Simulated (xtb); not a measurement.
# CH7FO3Si2 (SMILES CO[SiH2][Si](O)(O)F), step by step

Aim: a geometry optimisation (GFN2-xTB), then the harmonic vibrations, then vibrational wavenumbers (GFN2-xTB) of CH7FO3Si2. 

The results are computed with xtb 6.7.1 later snapshot.

### 1 The molecule

The species is CH7FO3Si2 (14 atoms), meant as a singlet with charge 0. As SMILES, `CO[SiH2][Si](O)(O)F`. Geometry: a rough force-field guess. This is one conformer, not always the lowest. The run starts from this shape.

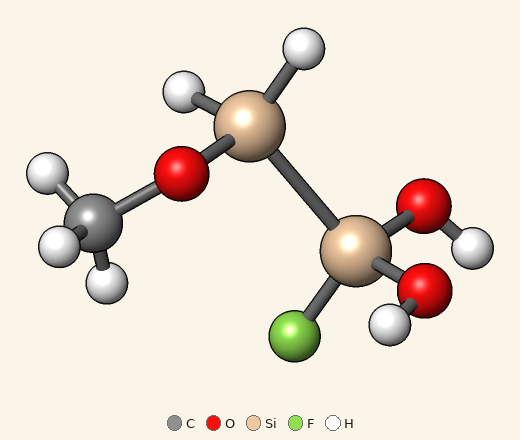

The structure, seen from a chosen angle (carbon grey, oxygen red, silicon light orange, fluorine green, hydrogen white).

### 2 A structure relaxation at GFN2-xTB (run 1)

Contents of struc.xyz:

```xyz
14
start
C     -0.63930000    -0.47100000     2.33420000
O     -1.16930000     0.41170000     1.28130000
Si    -1.21830000    -0.18400000    -0.29290000
Si     0.96880000     0.20570000    -1.34070000
O      0.95400000    -0.38790000    -2.90450000
O      1.28730000     1.82100000    -1.37130000
F      2.09130000    -0.52900000    -0.51220000
H     -1.27060000    -1.30590000     2.41770000
H     -0.74100000     0.14860000     3.30450000
H      0.36150000    -0.70480000     2.18370000
H     -1.50660000    -1.64030000    -0.20120000
H     -2.25630000     0.50690000    -1.00870000
H      1.71210000    -0.11580000    -3.38010000
H      1.41360000     2.21560000    -0.48100000
```

Started as:

```
$ xtb struc.xyz -o vtight --gfn 2 -c 0 | tee xtb.out
```

Log:

```text
* xtb version 6.7.1
[...]
          :  # basis functions                  47          :
[...]
          :  # electrons                        44          :
[...]
          :  Hamiltonian                  GFN2-xTB          :
[...]
          :  net charge                          0          :
          :  unpaired electrons                  0          :
[...]
   *** convergence criteria satisfied after 13 iterations ***
[...]
   *** GEOMETRY OPTIMIZATION CONVERGED AFTER 130 ITERATIONS ***
[...]
   *** convergence criteria satisfied after 3 iterations ***
[...]
         ::                     SUMMARY                     ::
         :::::::::::::::::::::::::::::::::::::::::::::::::::::
         :: total energy             -26.306220937671 Eh    ::
         :: gradient norm              0.000025144889 Eh/a0 ::
         :: HOMO-LUMO gap              5.101692978194 eV    ::
         ::.................................................::
         :: SCC energy               -26.477945867802 Eh    ::
         :: -> isotropic ES            0.102848143145 Eh    ::
         :: -> anisotropic ES          0.000246114686 Eh    ::
         :: -> anisotropic XC         -0.001363269704 Eh    ::
         :: -> dispersion             -0.009360655132 Eh    ::
         :: repulsion energy           0.171724930131 Eh    ::
         :: add. restraining           0.000000000000 Eh    ::
         :: total charge               0.000000000000 e     ::
         :::::::::::::::::::::::::::::::::::::::::::::::::::::
[...]
        22        2.0000           -0.3773665             -10.2687 (HOMO)
        23                         -0.1898828              -5.1670 (LUMO)
[...]
     #   Z          covCN         q      C6AA      α(0)
     1   6          3.675     0.037    20.182     6.437
     2   8          1.621    -0.374    20.363     6.091
     3  14          3.608     0.458    99.016    19.105
     4  14          3.204     0.588   135.710    24.456
     5   8          1.576    -0.484    22.601     6.415
     6   8          1.576    -0.483    22.589     6.413
     7   9          0.704    -0.314    12.495     4.174
     8   1          0.924     0.039     2.462     2.454
     9   1          0.924     0.053     2.285     2.364
    10   1          0.924     0.040     2.454     2.450
    11   1          0.916    -0.089     5.201     3.567
    12   1          0.919    -0.092     5.300     3.600
    13   1          0.810     0.313     0.681     1.296
    14   1          0.809     0.309     0.695     1.309
[...]
molecular dipole:
                 x           y           z       tot (Debye)
 q only:       -0.144       0.221       0.030
   full:        0.182       0.290       0.182       0.986
molecular quadrupole (traceless):
[...]
          | TOTAL ENERGY              -26.306220937671 Eh   |
          | GRADIENT NORM               0.000025144889 Eh/α |
          | HOMO-LUMO GAP               5.101692978194 eV   |
           -------------------------------------------------
[...]
```

Standard error:

```text
normal termination of xtb
```

Run time: 1.4 s. Hardware: 1 thread of Arm Neoverse N1, shared host.

Step by step:

```
step  energy from the first frame kept (eV)
   0                                 0.0000
   6                                -0.7197
  12                                -0.7309
  18                                -0.7328
  24                                -0.7334
  30                                -0.7337
  36                                -0.7339
  42                                -0.7340
  48                                -0.7341
  54                                -0.7342
  60                                -0.7343
  66                                -0.7343
  72                                -0.7344
  78                                -0.7344
  84                                -0.7345
  90                                -0.7345
  96                                -0.7346
 102                                -0.7346
 108                                -0.7346
 114                                -0.7346
 120                                -0.7347
 126                                -0.7347
 129                                -0.7347
```

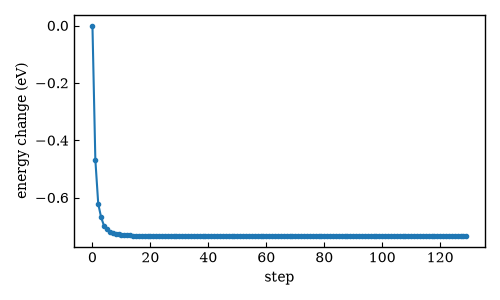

Energy along the run.

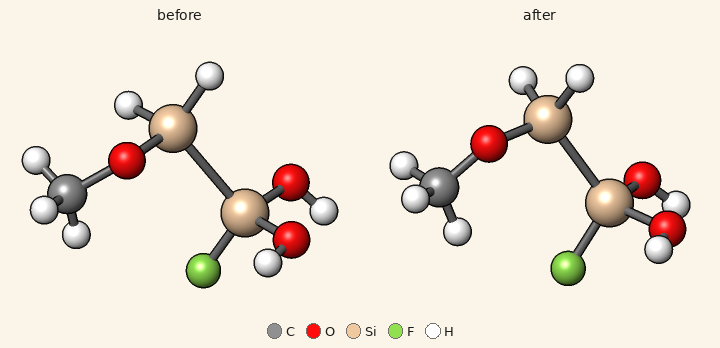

Before and after, at one scale.

After the run. Bond lengths: C1–O2 1.397 Å, O2–Si3 1.625 Å, Si3–Si4 2.278 Å, Si4–O5 1.611 Å, Si4–O6 1.628 Å, Si4–F7 1.636 Å, C1–H8 1.092 Å, C1–H9 1.091 Å, C1–H10 1.092 Å, Si3–H11 1.472 Å, Si3–H12 1.461 Å, O5–H13 0.955 Å, O6–H14 0.952 Å. Some angles: C1–O2–Si3 130.1°, O2–Si3–Si4 112.1°, Si3–Si4–O5 107.4°, Si3–Si4–O6 118.2°, Si3–Si4–F7 113.6°, O5–Si4–O6 106.8°, O5–Si4–F7 107.2°, O6–Si4–F7 103.0°, O2–C1–H8 110.4°, O2–C1–H9 108.0°.

### 3 Vibrational wavenumbers at GFN2-xTB (run 2)

Contents of .CHRG:

```
0
```

Contents of .UHF:

```
0
```

Contents of start.xyz:

```xyz
14
CH7FO3Si2
C     -0.58456    -0.53726     2.27813
O     -1.30569     0.09234     1.26024
Si    -1.24045    -0.11421    -0.35034
Si     0.85087     0.25126    -1.17559
O      0.98509    -0.59348    -2.54042
O      1.28391     1.78113    -1.52473
F      2.04630    -0.25027    -0.17820
H     -0.92847    -1.56603     2.40696
H     -0.75610     0.01419     3.20369
H      0.48541    -0.55013     2.05860
H     -1.73117    -1.44938    -0.72706
H     -2.21588     0.91435    -0.70611
H      1.72311    -0.46206    -3.13252
H      1.37485     2.44038    -0.84384
```

Started as:

```
$ xtb start.xyz --gfn 2 --hess > xtb.out 2> xtb.err
```

Log (excerpt; [...] marks lines left out):

```text
* xtb version 6.7.1
[...]
          :  # basis functions                  47          :
[...]
          :  # electrons                        44          :
[...]
          :  Hamiltonian                  GFN2-xTB          :
[...]
          :  net charge                          0          :
          :  unpaired electrons                  0          :
[...]
   *** convergence criteria satisfied after 12 iterations ***
[...]
         ::                     SUMMARY                     ::
         :::::::::::::::::::::::::::::::::::::::::::::::::::::
         :: total energy             -26.306220936873 Eh    ::
         :: gradient norm              0.000027696155 Eh/a0 ::
         :: HOMO-LUMO gap              5.101680973443 eV    ::
         ::.................................................::
         :: SCC energy               -26.477945942654 Eh    ::
         :: -> isotropic ES            0.102837866401 Eh    ::
         :: -> anisotropic ES          0.000246066045 Eh    ::
         :: -> anisotropic XC         -0.001363461995 Eh    ::
         :: -> dispersion             -0.009360596647 Eh    ::
         :: repulsion energy           0.171725005782 Eh    ::
         :: add. restraining           0.000000000000 Eh    ::
         :: total charge               0.000000000000 e     ::
         :::::::::::::::::::::::::::::::::::::::::::::::::::::
[...]
        22        2.0000           -0.3773665             -10.2687 (HOMO)
        23                         -0.1898831              -5.1670 (LUMO)
[...]
molecular dipole:
                 x           y           z       tot (Debye)
 q only:       -0.144       0.221       0.030
   full:        0.182       0.290       0.182       0.986
molecular quadrupole (traceless):
[...]
          | TOTAL ENERGY              -26.306220937608 Eh   |
          | TOTAL ENTHALPY            -26.205553481857 Eh   |
          | TOTAL FREE ENERGY         -26.254806520326 Eh   |
          | GRADIENT NORM               0.000027437235 Eh/α |
[...]
```

Standard error:

```text
normal termination of xtb
```

Wall time 0.99 s (1 thread of Arm Neoverse N1, shared host).

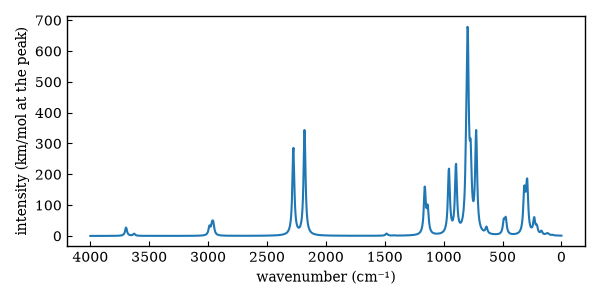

Harmonic infrared spectrum, unscaled, lines broadened by 10 cm⁻¹.

### 4 The harmonic vibrations at GFN2-xTB (intensities PTB) (run 3)

Contents of struc.xyz:

```xyz
14

C     -0.58456    -0.53726     2.27813
O     -1.30569     0.09234     1.26024
Si    -1.24045    -0.11421    -0.35034
Si     0.85087     0.25126    -1.17559
O      0.98509    -0.59348    -2.54042
O      1.28391     1.78113    -1.52473
F      2.04630    -0.25027    -0.17820
H     -0.92847    -1.56603     2.40696
H     -0.75610     0.01419     3.20369
H      0.48541    -0.55013     2.05860
H     -1.73117    -1.44938    -0.72706
H     -2.21588     0.91435    -0.70611
H      1.72311    -0.46206    -3.13252
H      1.37485     2.44038    -0.84384
```

Started as:

```
$ xtb --hess --raman --chrg 0 --ptb -- struc.xyz > out.txt 2> xtb.err
```

Log (excerpt; [...] marks lines left out):

```text
* xtb version 6.7.1
[...]
          :  # basis functions                  47          :
[...]
          :  # electrons                        44          :
[...]
          :  Hamiltonian                  GFN2-xTB          :
[...]
          :  net charge                          0          :
          :  unpaired electrons                  0          :
[...]
   *** convergence criteria satisfied after 12 iterations ***
[...]
         ::                     SUMMARY                     ::
         :::::::::::::::::::::::::::::::::::::::::::::::::::::
         :: total energy             -26.306220936873 Eh    ::
         :: gradient norm              0.000027696155 Eh/a0 ::
         :: HOMO-LUMO gap              5.101680973443 eV    ::
         ::.................................................::
         :: SCC energy               -26.477945942654 Eh    ::
         :: -> isotropic ES            0.102837866401 Eh    ::
         :: -> anisotropic ES          0.000246066045 Eh    ::
         :: -> anisotropic XC         -0.001363461995 Eh    ::
         :: -> dispersion             -0.009360596647 Eh    ::
         :: repulsion energy           0.171725005782 Eh    ::
         :: add. restraining           0.000000000000 Eh    ::
         :: total charge               0.000000000000 e     ::
         :::::::::::::::::::::::::::::::::::::::::::::::::::::
[...]
        22        2.0000           -0.3773665             -10.2687 (HOMO)
        23                         -0.1898831              -5.1670 (LUMO)
[...]
molecular dipole:
                 x           y           z       tot (Debye)
 q only:       -0.144       0.221       0.030
   full:        0.182       0.290       0.182       0.986
molecular quadrupole (traceless):
[...]
          | TOTAL ENERGY              -26.306220937608 Eh   |
          | TOTAL ENTHALPY            -26.205553481857 Eh   |
          | TOTAL FREE ENERGY         -26.254806520326 Eh   |
          | GRADIENT NORM               0.000027437235 Eh/α |
[...]
```

Standard error:

```text
normal termination of xtb
```

Wall time 9.9 s (1 thread of Arm Neoverse N1, shared host).

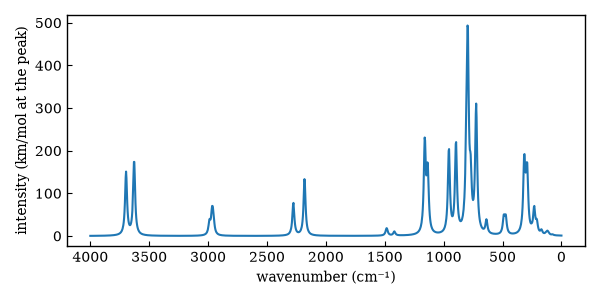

Harmonic infrared spectrum, unscaled, lines broadened by 10 cm⁻¹.

### 5 Results

```
                                       quantity          value
       run 1, GFN2-xTB: total energy at the end   -26.30622 Eh
                 run 1, GFN2-xTB: dipole moment         0.99 D
                   run 1, GFN2-xTB: HOMO energy      -10.27 eV
                   run 1, GFN2-xTB: LUMO energy       -5.17 eV
                 run 1, GFN2-xTB: HOMO–LUMO gap        5.10 eV
             run 1, GFN2-xTB: dispersion energy  -24.58 kJ/mol
run 1, GFN2-xTB: mean polarisability (D4 model)     90.1 bohr³
    run 2, GFN2-xTB: lowest harmonic wavenumber        16 cm⁻¹
   run 2, GFN2-xTB: highest harmonic wavenumber      3697 cm⁻¹
             run 2, GFN2-xTB: zero-point energy   232.0 kJ/mol
```

**Reading.** The optimisation (run 1, GFN2-xTB) took 130 steps and changed the energy by -0.735 eV. Mulliken charges (run 1, GFN2-xTB) run from -0.48 on O5 to +0.59 on Si4. All 36 modes (run 2, GFN2-xTB) are real, though the softest (16 cm⁻¹) is within numerical noise. All 36 modes (run 3, GFN2-xTB) are real, though the softest (16 cm⁻¹) is within numerical noise. Mulliken charges (run 3, GFN2-xTB) run from -0.48 on O5 to +0.59 on Si4.
